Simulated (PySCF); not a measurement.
## Excited-state calculation, with input and output: C6H7N

The run: excited-state calculation of C6H7N. Method and program: TDDFT PBE0/def2-SVPD, vertical, gas phase, core orbitals frozen in the response (PySCF 2.14.0).

The geometry comes from this level: GFN2-xTB.

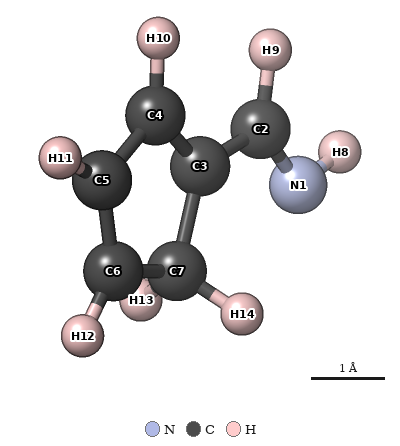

*The structure as given in the input (ball-and-stick view, seen at a tilt; atoms are numbered from 1 in the order of the input).*

Input file:
```
{"job": {"kind": "uv", "xc": "PBE0", "basis": "def2-SVPD", "nstates": 6, "ntriplets": 2}, "charge": 0, "multiplicity": 1}
N      2.570852    -0.534163    -0.054693
C      1.781282     0.451540     0.039528
C      0.358047     0.259398     0.021961
C     -0.602202     1.213803     0.114548
C     -1.897757     0.595951     0.056316
C     -1.749808    -0.734429    -0.072204
C     -0.303344    -1.076672    -0.105770
H      3.560002    -0.298523    -0.033359
H      2.101295     1.500420     0.139318
H     -0.440153     2.273040     0.214789
H     -2.825201     1.137697     0.109662
H     -2.530459    -1.469763    -0.142208
H     -0.011720    -1.574783    -1.031245
H     -0.011513    -1.743988     0.706255
```

The first line tells a small driver script what to run in PySCF; the rest is the geometry in Å.

Hardware: 1 CPU thread, shared host.

Command:
```bash
OMP_NUM_THREADS=1 python <driver script> task.json out
```

What the program printed:
```
coarse grid: 11920 points
cycle   1  E = -286.9309628502  dE =  1.120e+00  |g| = 4.254e-01  |ddm| = 8.201e+00
cycle   2  E = -286.8859726772  dE =  4.499e-02  |g| = 6.258e-01  |ddm| = 3.417e+00
cycle   3  E = -286.9760070536  dE = -9.003e-02  |g| = 1.211e-01  |ddm| = 2.185e+00
cycle   4  E = -286.9793756333  dE = -3.369e-03  |g| = 4.214e-02  |ddm| = 3.268e-01
cycle   5  E = -286.9798185193  dE = -4.429e-04  |g| = 1.104e-02  |ddm| = 1.415e-01
cycle   6  E = -286.9798457617  dE = -2.724e-05  |g| = 4.381e-03  |ddm| = 3.692e-02
cycle   7  E = -286.9798505184  dE = -4.757e-06  |g| = 1.153e-03  |ddm| = 1.116e-02
final grid: 115848 points
cycle   8  E = -287.0185876391  dE = -2.865e-05  |g| = 7.389e-03  |ddm| = 1.844e-01
cycle   9  E = -287.0185813234  dE =  6.316e-06  |g| = 9.047e-03  |ddm| = 4.292e-02
cycle  10  E = -287.0186020875  dE = -2.076e-05  |g| = 1.323e-03  |ddm| = 2.421e-02
cycle  11  E = -287.0186025196  dE = -4.321e-07  |g| = 3.707e-04  |ddm| = 3.423e-03
cycle  12  E = -287.0186025532  dE = -3.356e-08  |g| = 1.043e-04  |ddm| = 1.253e-03
cycle  13  E = -287.0186025556  dE = -2.417e-09  |g| = 3.584e-05  |ddm| = 3.092e-04
cycle  14  E = -287.0186025558  dE = -2.374e-10  |g| = 1.642e-05  |ddm| = 1.379e-04
```

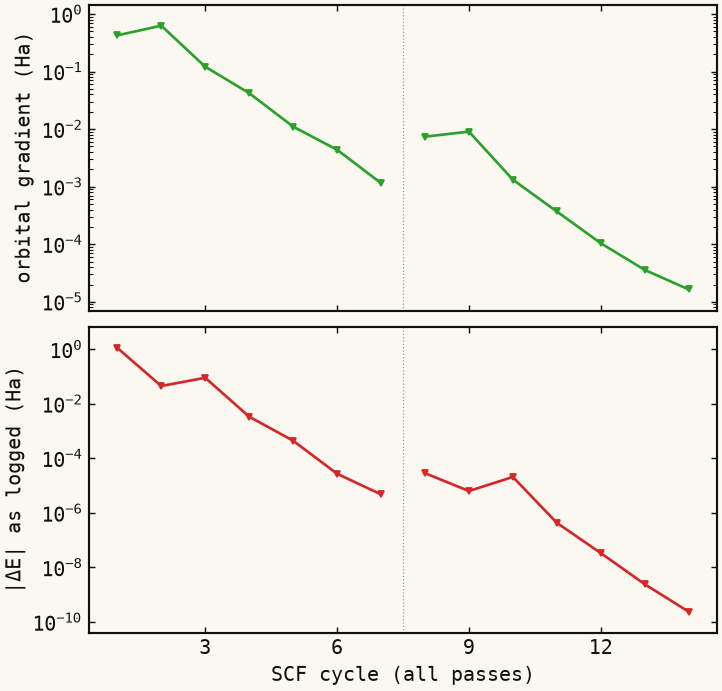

*Convergence of the self-consistent field: orbital gradient and size of the energy change against the SCF cycle. The dotted line marks the change from a coarse to the final integration grid.*

The first 7 cycles use a coarse grid, the final grid takes over at cycle 8, and the field converges after 14 cycles in all.

```
converged SCF energy = -287.0186025558

Static polarisability (au): isotropic 79.953, principal 48.020 78.833 113.005

Singlet excitations
state   eV       nm        f      main configurations
  1   4.3040    288.1   0.00066   H-1->L 0.97
  2   4.3938    282.2   0.27550   H->L 0.98
  3   6.0348    205.4   0.00441   H->L+1 0.54, H-2->L 0.44
  4   6.2439    198.6   0.00222   H->L+2 0.96
  5   6.6983    185.1   0.00540   H->L+3 0.95
  6   6.7627    183.3   0.17739   H-2->L 0.33, H->L+1 0.32, H->L+6 0.19

Triplet excitations (Tamm-Dancoff, eV): 2.4784 3.7010
```

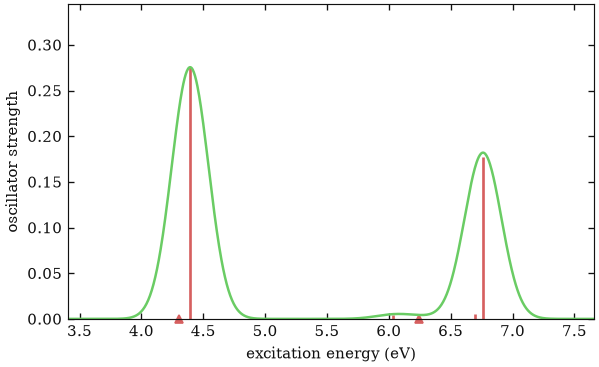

*Computed excitations as sticks (degenerate states added up, dark ones marked on the axis), with a Gaussian envelope of 0.35 eV full width at half maximum, scaled to the tallest.*

Of the 6 states the lowest lies at 4.30 eV (f = 0.001); the strongest line is at 4.39 eV, or 282 nm (f = 0.276).

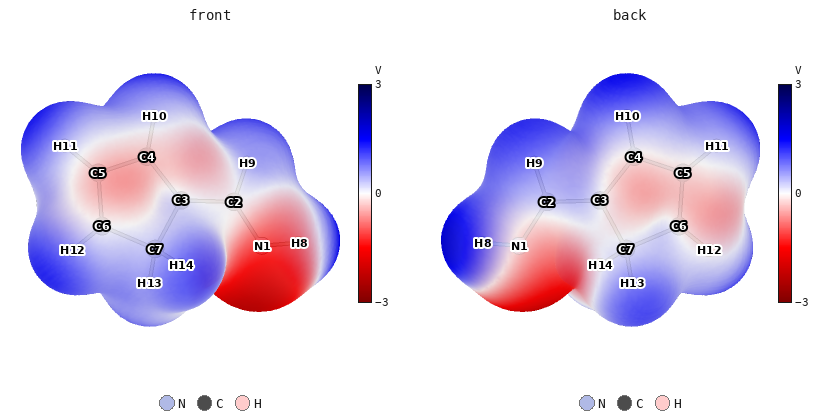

*The molecular electrostatic potential painted on the density surface at 0.004 e/bohr³, seen at a tilt and from behind; the colour scale runs from red (negative) to blue (positive).*

Its dipole moment is 1.47 D.

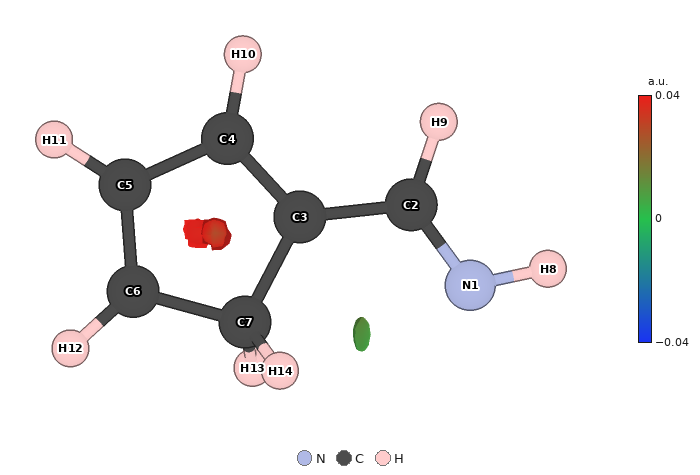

*Non-covalent interaction (NCI) plot: the surface where the reduced density gradient is 0.6, for densities under 0.05 a.u., coloured by sign(λ₂)ρ; seen at a tilt.*

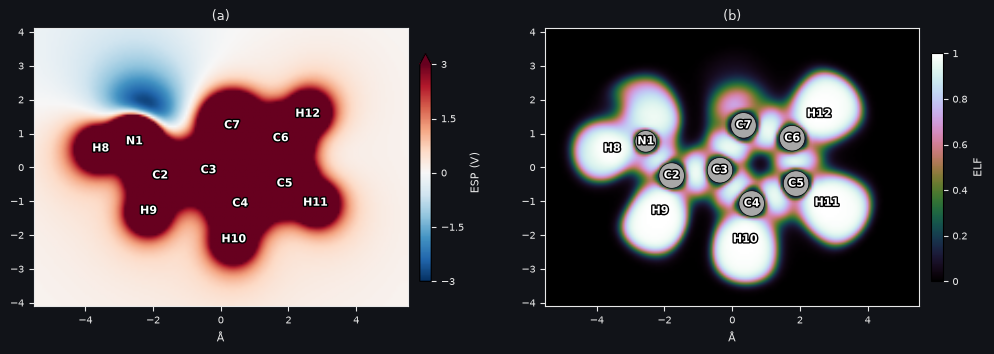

*(a) molecular electrostatic potential; (b) ELF on the plane of atoms C2, C3 and C4. Grey discs, where drawn, cover atomic cores.*

C–N (1.27 Å): the ELF peaks at about 0.90 between the atoms; a multiple bond by its length, whose ELF region spreads away from the axis. C–C (1.34 Å): the ELF peaks at about 0.95 between the atoms; a double or triple bond. C–C (1.44 Å): the ELF peaks at about 0.95 between the atoms, which marks localised, shared-pair bonding. C–C (1.49 Å): the ELF peaks at about 0.95 between the atoms, which marks a shared electron pair.

Results in brief:

| quantity | value |
| --- | --- |
| outcome | converged |
| total energy | −287.018603 hartree |
| HOMO | −6.43 eV |
| LUMO | −1.58 eV |
| dipole moment | 1.47 D |
| mean polarisability | 79.95 a.u. |
| lowest singlet excitation | 4.30 eV |
| wall time | 30 s |
| peak memory | 0.83 GiB |

Hardware: one thread of Intel Xeon at 2.6 GHz. The machine was shared with other jobs.
